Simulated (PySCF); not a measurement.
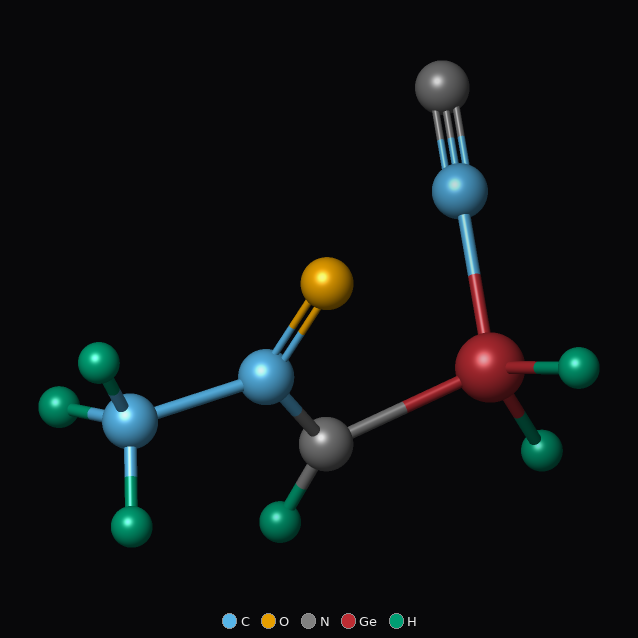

The geometry was computed by an optimisation with GFN2-xTB. No frequency run is at hand to confirm it as a minimum. Properties computed with ωB97X-D/def2-SVPD, gas phase (PySCF 2.14.0). Excitations: vertical, linear response.

Computed properties:

The species is C3H6GeN2O (`CC(=O)[NH][GeH2][C]#N`).
- dipole moment: 6.15 D
- HOMO energy (Kohn–Sham orbital): −10.05 eV
- LUMO energy (Kohn–Sham orbital): 1.16 eV
- HOMO–LUMO gap: 11.21 eV
- mean static polarisability: 75.8 bohr³
- lowest vertical singlet excitation: 5.90 eV
- its oscillator strength: 0.000
- brightest of the 8 lowest singlets: 7.39 eV
- its oscillator strength: 0.11

The geometry is semi-empirical. Around Ge such bond lengths and angles can be off by a tenth of an ångström or more and by several degrees, and values that hang on the shape move with them.

The TDDFT wB97X-D/def2-SVPD run behind this (13 atoms in its input) needed 1.9 min of wall time on one thread of Intel Xeon at 2.5 GHz, with a peak memory of 0.92 GiB. The host was shared with other jobs.
